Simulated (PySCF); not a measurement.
# C₂H₇BrSi₂: core binding energies at several levels of theory, part 2 of 4

PySCF 2.14.0. Atoms count from 0. Earlier steps stand in the parts before.

**5. Core-electron binding energies: PBE0, X2C**

What the job is given:

```
{"job": {"kind": "xps", "xc": "PBE0"}, "charge": 0, "multiplicity": 1}
Si    -1.455146    -0.115308    -0.292803
C      0.388195    -0.355097    -0.535347
C      1.314887    -0.058627     0.390728
Si     3.155885    -0.296271     0.183505
Br     3.554288    -1.319613    -1.757458
H     -1.698793     0.468097     1.060741
H     -2.006036     0.798701    -1.339921
H     -2.165665    -1.426035    -0.407670
H      0.732629    -0.768542    -1.495134
H      0.989834     0.360181     1.355976
H      3.711568    -1.148797     1.272913
H      3.875958     1.009887     0.176436
```

Level: delta-SCF UKS PBE0, pcX-2 on the ionised atom, pcseg-1 elsewhere, spin-free X2C.

The log of the run:

```text
ground state, core basis on atom 0 (Si), 168 functions
  cycle   1  E = -3258.58369646  |g| = 3.01e-01
  cycle   2  E = -3258.57854121  |g| = 3.25e-01
  cycle   3  E = -3258.60979064  |g| = 5.04e-02
  cycle   4  E = -3258.61022662  |g| = 3.31e-02
  cycle   5  E = -3258.61051385  |g| = 5.55e-03
  cycle   6  E = -3258.61052319  |g| = 1.17e-03
  cycle   7  E = -3258.61052338  |g| = 3.14e-04
  E(ground) = -3258.61340147 Eh
hole in Si 1s of atom 0
  cycle   1  E = -3189.75150930  |g| = 4.38e+00
  cycle   2  E = -3190.20032308  |g| = 1.86e+00
  cycle   3  E = -3190.66025300  |g| = 5.57e-01
  cycle   4  E = -3190.76731816  |g| = 3.31e-01
  cycle   5  E = -3190.82710590  |g| = 8.82e-02
  cycle   6  E = -3190.83109591  |g| = 1.55e-02
  cycle   7  E = -3190.83120845  |g| = 6.43e-03
  cycle   8  E = -3190.83123263  |g| = 6.15e-04
  cycle   9  E = -3190.83123324  |g| = 2.38e-04
  E(ion) = -3190.83413941 Eh   <S^2> = 0.7519   hole on atom = 1.000   binding energy = 1844.368 eV
hole in Si 2p of atom 0
  cycle   1  E = -3254.36124803  |g| = 1.22e+00
  cycle   2  E = -3254.41371890  |g| = 9.01e-01
  cycle   3  E = -3254.65899000  |g| = 2.32e-01
  cycle   4  E = -3254.68234322  |g| = 1.23e-01
  cycle   5  E = -3254.69025482  |g| = 2.71e-02
  cycle   6  E = -3254.69062263  |g| = 8.17e-03
  cycle   7  E = -3254.69066805  |g| = 1.02e-03
  cycle   8  E = -3254.69066485  |g| = 4.49e-04
  E(ion) = -3254.69357735 Eh   <S^2> = 0.7529   hole on atom = 1.002   binding energy = 106.664 eV
  2p3/2 = 106.452 eV   2p1/2 = 107.068 eV
ground state, core basis on atom 1 (C), 157 functions
  cycle   1  E = -3258.54607792  |g| = 5.90e-02
  cycle   2  E = -3258.54602360  |g| = 2.22e-02
  cycle   3  E = -3258.54596326  |g| = 2.73e-02
  cycle   4  E = -3258.54616065  |g| = 3.76e-03
  cycle   5  E = -3258.54616449  |g| = 5.29e-04
  cycle   6  E = -3258.54616765  |g| = 3.74e-05
  E(ground) = -3258.54921125 Eh
hole in C 1s of atom 1
  cycle   1  E = -3247.30432447  |g| = 1.52e+00
  cycle   2  E = -3245.72714491  |g| = 2.10e+00
  cycle   3  E = -3247.73583730  |g| = 4.85e-01
  cycle   4  E = -3247.84310365  |g| = 3.07e-01
  cycle   5  E = -3247.88527569  |g| = 1.19e-01
  cycle   6  E = -3247.89204682  |g| = 1.33e-02
  cycle   7  E = -3247.89220988  |g| = 5.34e-03
  cycle   8  E = -3247.89227321  |g| = 3.07e-03
  cycle   9  E = -3247.89231174  |g| = 2.05e-03
  cycle  10  E = -3247.89232502  |g| = 9.08e-04
  cycle  11  E = -3247.89232600  |g| = 1.79e-04
  E(ion) = -3247.89540045 Eh   <S^2> = 0.7897   hole on atom = 1.000   binding energy = 289.905 eV
ground state, core basis on atom 2 (C), 157 functions
  cycle   1  E = -3258.54624517  |g| = 6.08e-02
  cycle   2  E = -3258.54595463  |g| = 3.99e-02
  cycle   3  E = -3258.54604565  |g| = 3.52e-02
  cycle   4  E = -3258.54637564  |g| = 9.62e-04
  cycle   5  E = -3258.54637736  |g| = 1.44e-04
  E(ground) = -3258.54941363 Eh
hole in C 1s of atom 2
  cycle   1  E = -3247.30242912  |g| = 1.52e+00
  cycle   2  E = -3246.38212184  |g| = 1.91e+00
  cycle   3  E = -3247.82478674  |g| = 3.40e-01
  cycle   4  E = -3247.88015062  |g| = 1.27e-01
  cycle   5  E = -3247.88986991  |g| = 3.98e-02
  cycle   6  E = -3247.89085070  |g| = 5.81e-03
  cycle   7  E = -3247.89093075  |g| = 3.33e-03
  cycle   8  E = -3247.89097128  |g| = 1.84e-03
  cycle   9  E = -3247.89098598  |g| = 7.98e-04
  cycle  10  E = -3247.89098569  |g| = 4.27e-04
  E(ion) = -3247.89406790 Eh   <S^2> = 0.7842   hole on atom = 1.000   binding energy = 289.947 eV
ground state, core basis on atom 3 (Si), 168 functions
  cycle   1  E = -3258.61232163  |g| = 2.09e-01
  cycle   2  E = -3258.61235335  |g| = 3.24e-02
  cycle   3  E = -3258.61232233  |g| = 2.91e-02
  cycle   4  E = -3258.61250934  |g| = 7.21e-03
  cycle   5  E = -3258.61251916  |g| = 1.67e-03
  cycle   6  E = -3258.61252062  |g| = 1.25e-04
  E(ground) = -3258.61562705 Eh
hole in Si 1s of atom 3
  cycle   1  E = -3189.71538402  |g| = 4.39e+00
  cycle   2  E = -3189.77986526  |g| = 2.08e+00
  cycle   3  E = -3190.27468059  |g| = 8.95e-01
  cycle   4  E = -3190.70666272  |g| = 4.02e-01
  cycle   5  E = -3190.78985365  |g| = 1.55e-01
  cycle   6  E = -3190.80214238  |g| = 2.91e-02
  cycle   7  E = -3190.80260754  |g| = 4.67e-03
  cycle   8  E = -3190.80262255  |g| = 9.55e-04
  cycle   9  E = -3190.80262507  |g| = 3.04e-04
  E(ion) = -3190.80577886 Eh   <S^2> = 0.7520   hole on atom = 1.000   binding energy = 1845.200 eV
hole in Si 2p of atom 3
  cycle   1  E = -3254.32665811  |g| = 1.23e+00
  cycle   2  E = -3254.11484377  |g| = 1.15e+00
  cycle   3  E = -3254.57191135  |g| = 3.76e-01
  cycle   4  E = -3254.65453598  |g| = 1.33e-01
  cycle   5  E = -3254.66204655  |g| = 6.23e-02
  cycle   6  E = -3254.66417305  |g| = 6.24e-03
  cycle   7  E = -3254.66419549  |g| = 9.86e-04
  cycle   8  E = -3254.66419783  |g| = 4.72e-04
  E(ion) = -3254.66732198 Eh   <S^2> = 0.7536   hole on atom = 1.002   binding energy = 107.439 eV
  2p3/2 = 107.164 eV   2p1/2 = 107.785 eV
```

Run time: 1.8 min. Hardware: 1 thread of Arm Neoverse N1, shared host; peak memory 0.68 GiB.

The holes in one table. −ε is the ground-state orbital energy:

```csv
hole,stands for,environment,ΔSCF (eV; 2p as the shell's mean),−ε (eV),⟨S²⟩
Si1s on Si0,Si0,"silicon bonded to C, 3 H",1844.37,1806.7,0.752
Si2p on Si0,Si0,"silicon bonded to C, 3 H",106.66,99.6,0.753
C1s on C1,C1,alkene CH,289.90,278.9,0.790
C1s on C2,C2,alkene CH,289.95,279.0,0.784
Si1s on Si3,Si3,"silicon bonded to C, Br, 2 H",1845.20,1807.7,0.752
Si2p on Si3,Si3,"silicon bonded to C, Br, 2 H",107.37,100.6,0.754
```

With the spin-orbit splitting: Si0 2p3/2 106.45, 2p1/2 107.07 eV; Si3 2p3/2 107.16, 2p1/2 107.78 eV. The table gives each 2p level as the mean over the whole 2p shell (two parts 2p3/2, one part 2p1/2), which differs a little from the single hole in the log.

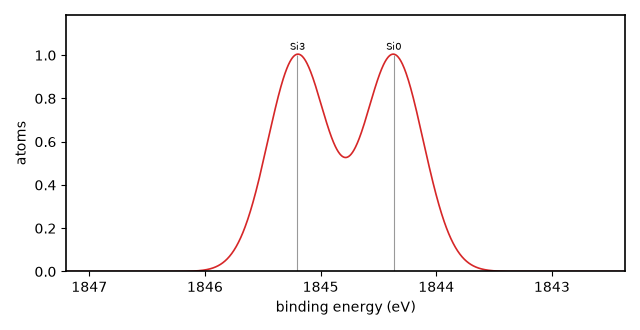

The Si1s photoelectron lines, weighted by the number of atoms. Lines are broadened to a width of 0.60 eV (Gaussian).

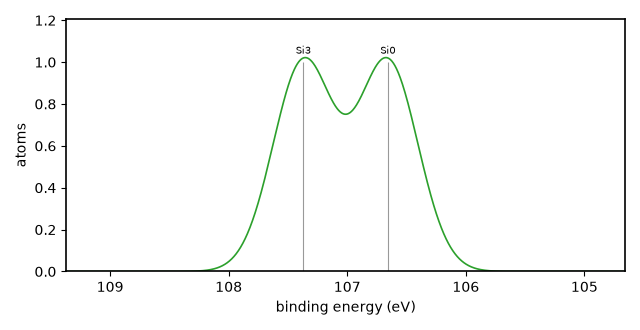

The Si2p photoelectron lines, weighted by the number of atoms. Lines are broadened to a width of 0.60 eV (Gaussian).

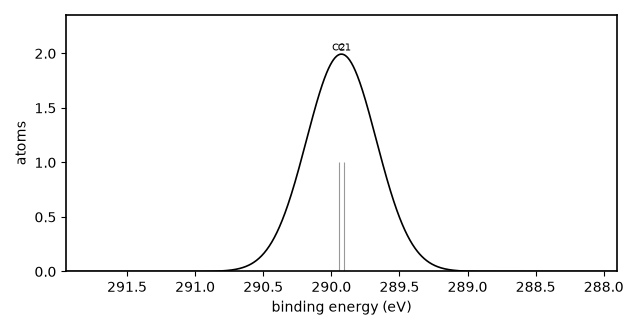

The C1s photoelectron lines, weighted by the number of atoms. Lines are broadened to a width of 0.60 eV (Gaussian).

**6. Core-electron binding energies: PBE, X2C**

Same as in step 5 but for these lines:

```diff
@@ -1,2 +1,2 @@
-{"job": {"kind": "xps", "xc": "PBE0"}, "charge": 0, "multiplicity": 1}
+{"job": {"kind": "xps", "xc": "PBE"}, "charge": 0, "multiplicity": 1}
 Si    -1.455146    -0.115308    -0.292803
```

With the program's defaults for keys left out, this is: delta-SCF UKS PBE, pcX-2 on the ionised atom, pcseg-1 elsewhere, spin-free X2C.

The log of the run:

```text
ground state, core basis on atom 0 (Si), 168 functions
  cycle   1  E = -3258.41676295  |g| = 3.99e-01
  cycle   2  E = -3258.35040883  |g| = 6.13e-01
  cycle   3  E = -3258.46043483  |g| = 9.74e-02
  cycle   4  E = -3258.46215806  |g| = 6.79e-02
  cycle   5  E = -3258.46338268  |g| = 1.60e-02
  cycle   6  E = -3258.46344914  |g| = 4.28e-03
  cycle   7  E = -3258.46345433  |g| = 9.29e-04
  cycle   8  E = -3258.46345918  |g| = 1.64e-04
  E(ground) = -3258.46747240 Eh
hole in Si 1s of atom 0
  cycle   1  E = -3189.63741422  |g| = 4.42e+00
  cycle   2  E = -3183.57018185  |g| = 3.29e+00
  cycle   3  E = -3165.36990341  |g| = 3.72e+00
  cycle   4  E = -3190.40021587  |g| = 6.98e-01
  cycle   5  E = -3190.29698251  |g| = 8.21e-01
  cycle   6  E = -3190.70273473  |g| = 1.96e-01
  cycle   7  E = -3190.72215684  |g| = 8.93e-02
  cycle   8  E = -3190.72635352  |g| = 2.39e-02
  cycle   9  E = -3190.72671733  |g| = 3.58e-03
  cycle  10  E = -3190.72672612  |g| = 1.73e-03
  cycle  11  E = -3190.72672692  |g| = 6.60e-04
  cycle  12  E = -3190.72672767  |g| = 7.24e-05
  E(ion) = -3190.73076228 Eh   <S^2> = 0.7515   hole on atom = 1.000   binding energy = 1843.210 eV
hole in Si 2p of atom 0
  cycle   1  E = -3254.22317950  |g| = 1.23e+00
  cycle   2  E = -3248.77293271  |g| = 2.49e+00
  cycle   3  E = -3254.07922741  |g| = 7.87e-01
  cycle   4  E = -3254.49095219  |g| = 3.42e-01
  cycle   5  E = -3254.48889812  |g| = 3.45e-01
  cycle   6  E = -3254.55275327  |g| = 6.61e-02
  cycle   7  E = -3254.55555586  |g| = 2.56e-02
  cycle   8  E = -3254.55597281  |g| = 5.82e-03
  cycle   9  E = -3254.55599748  |g| = 1.38e-03
  cycle  10  E = -3254.55599749  |g| = 5.96e-04
  cycle  11  E = -3254.55599814  |g| = 1.21e-04
  E(ion) = -3254.56004028 Eh   <S^2> = 0.7518   hole on atom = 1.002   binding energy = 106.327 eV
  2p3/2 = 106.112 eV   2p1/2 = 106.735 eV
ground state, core basis on atom 1 (C), 157 functions
  cycle   1  E = -3258.39798308  |g| = 7.44e-02
  cycle   2  E = -3258.39752952  |g| = 4.54e-02
  cycle   3  E = -3258.39685537  |g| = 6.77e-02
  cycle   4  E = -3258.39811296  |g| = 1.21e-02
  cycle   5  E = -3258.39815449  |g| = 2.29e-03
  cycle   6  E = -3258.39815739  |g| = 1.76e-04
  E(ground) = -3258.40236910 Eh
hole in C 1s of atom 1
  cycle   1  E = -3247.17066142  |g| = 1.53e+00
  cycle   2  E = -3244.13309791  |g| = 2.63e+00
  cycle   3  E = -3247.42779010  |g| = 6.85e-01
  cycle   4  E = -3247.51074352  |g| = 6.84e-01
  cycle   5  E = -3247.73298958  |g| = 2.21e-01
  cycle   6  E = -3247.75826432  |g| = 3.82e-02
  cycle   7  E = -3247.75888473  |g| = 1.86e-02
  cycle   8  E = -3247.75911702  |g| = 4.87e-03
  cycle   9  E = -3247.75913463  |g| = 1.16e-03
  cycle  10  E = -3247.75913618  |g| = 4.77e-04
  E(ion) = -3247.76335688 Eh   <S^2> = 0.7742   hole on atom = 1.000   binding energy = 289.502 eV
ground state, core basis on atom 2 (C), 157 functions
  cycle   1  E = -3258.39818814  |g| = 7.56e-02
  cycle   2  E = -3258.39688701  |g| = 7.34e-02
  cycle   3  E = -3258.39693030  |g| = 7.17e-02
  cycle   4  E = -3258.39837703  |g| = 2.89e-03
  cycle   5  E = -3258.39837757  |g| = 7.37e-04
  cycle   6  E = -3258.39837867  |g| = 2.25e-04
  E(ground) = -3258.40257455 Eh
hole in C 1s of atom 2
  cycle   1  E = -3247.16871583  |g| = 1.53e+00
  cycle   2  E = -3244.12628955  |g| = 2.57e+00
  cycle   3  E = -3247.40874158  |g| = 7.03e-01
  cycle   4  E = -3247.62018029  |g| = 5.28e-01
  cycle   5  E = -3247.73098059  |g| = 2.24e-01
  cycle   6  E = -3247.75522792  |g| = 6.24e-02
  cycle   7  E = -3247.75768319  |g| = 1.70e-02
  cycle   8  E = -3247.75789689  |g| = 4.08e-03
  cycle   9  E = -3247.75790711  |g| = 1.12e-03
  cycle  10  E = -3247.75791011  |g| = 4.16e-04
  E(ion) = -3247.76214623 Eh   <S^2> = 0.7722   hole on atom = 1.000   binding energy = 289.541 eV
ground state, core basis on atom 3 (Si), 168 functions
  cycle   1  E = -3258.46497456  |g| = 2.68e-01
  cycle   2  E = -3258.46487451  |g| = 4.99e-02
  cycle   3  E = -3258.46456068  |g| = 5.37e-02
  cycle   4  E = -3258.46517110  |g| = 1.65e-02
  cycle   5  E = -3258.46523692  |g| = 6.36e-03
  cycle   6  E = -3258.46525013  |g| = 4.46e-04
  E(ground) = -3258.46954747 Eh
hole in Si 1s of atom 3
  cycle   1  E = -3189.60411509  |g| = 4.42e+00
  cycle   2  E = -3186.37519408  |g| = 3.14e+00
  cycle   3  E = -3169.47488290  |g| = 3.64e+00
  cycle   4  E = -3190.32704428  |g| = 7.38e-01
  cycle   5  E = -3190.26585891  |g| = 8.48e-01
  cycle   6  E = -3190.68963085  |g| = 1.33e-01
  cycle   7  E = -3190.69884389  |g| = 6.21e-02
  cycle   8  E = -3190.70048049  |g| = 2.88e-02
  cycle   9  E = -3190.70104512  |g| = 5.37e-03
  cycle  10  E = -3190.70105970  |g| = 2.46e-03
  cycle  11  E = -3190.70106239  |g| = 6.06e-04
  cycle  12  E = -3190.70106337  |g| = 8.47e-05
  E(ion) = -3190.70542078 Eh   <S^2> = 0.7515   hole on atom = 1.000   binding energy = 1843.956 eV
hole in Si 2p of atom 3
  cycle   1  E = -3254.19074900  |g| = 1.23e+00
  cycle   2  E = -3251.54677094  |g| = 2.06e+00
  cycle   3  E = -3254.12065735  |g| = 7.23e-01
  cycle   4  E = -3254.42927413  |g| = 4.24e-01
  cycle   5  E = -3254.51448742  |g| = 1.77e-01
  cycle   6  E = -3254.53046667  |g| = 4.30e-02
  cycle   7  E = -3254.53179024  |g| = 1.07e-02
  cycle   8  E = -3254.53184924  |g| = 3.77e-03
  cycle   9  E = -3254.53186026  |g| = 9.13e-04
  cycle  10  E = -3254.53186189  |g| = 4.00e-04
  E(ion) = -3254.53617794 Eh   <S^2> = 0.7522   hole on atom = 1.002   binding energy = 107.032 eV
  2p3/2 = 106.742 eV   2p1/2 = 107.373 eV
```

Run time: 47 s. Hardware: 1 thread of Arm Neoverse N1, shared host; peak memory 0.55 GiB.

Binding energies by hole, beside the orbital energy of the ground state; the difference holds orbital relaxation and, for a density functional, its self-interaction error:

```csv
hole,stands for,environment,ΔSCF (eV; 2p as the shell's mean),−ε (eV),⟨S²⟩
Si1s on Si0,Si0,"silicon bonded to C, 3 H",1843.21,1783.5,0.751
Si2p on Si0,Si0,"silicon bonded to C, 3 H",106.32,94.1,0.752
C1s on C1,C1,alkene CH,289.50,269.6,0.774
C1s on C2,C2,alkene CH,289.54,269.7,0.772
Si1s on Si3,Si3,"silicon bonded to C, Br, 2 H",1843.96,1784.5,0.752
Si2p on Si3,Si3,"silicon bonded to C, Br, 2 H",106.95,95.0,0.752
```

With the spin-orbit splitting: Si0 2p3/2 106.11, 2p1/2 106.73 eV; Si3 2p3/2 106.74, 2p1/2 107.37 eV. The table gives each 2p level as the mean over the whole 2p shell (two parts 2p3/2, one part 2p1/2), which differs a little from the single hole in the log.

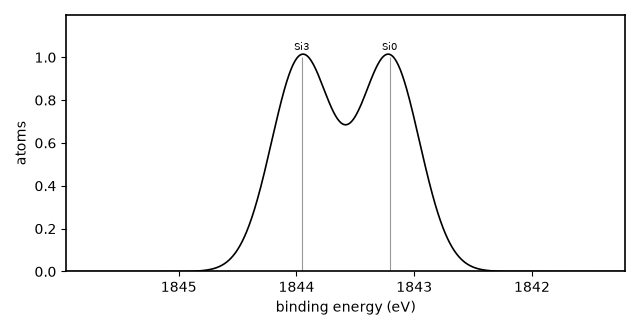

The Si1s photoelectron lines, weighted by the number of atoms. Lines are broadened to a width of 0.60 eV (Gaussian).

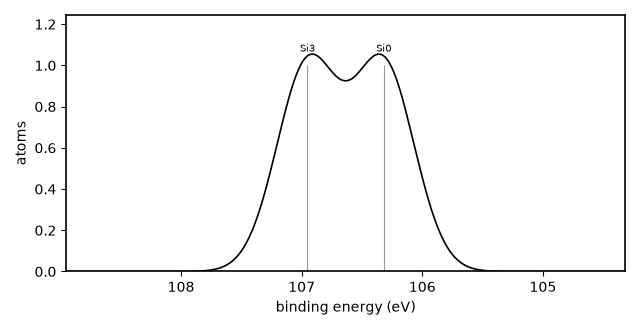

The Si2p photoelectron lines, weighted by the number of atoms. Lines are broadened to a width of 0.60 eV (Gaussian).

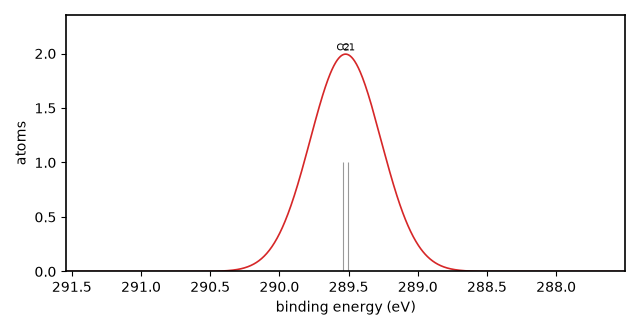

The C1s photoelectron lines, weighted by the number of atoms. Lines are broadened to a width of 0.60 eV (Gaussian).

(Part 2 of 4 ends here.)
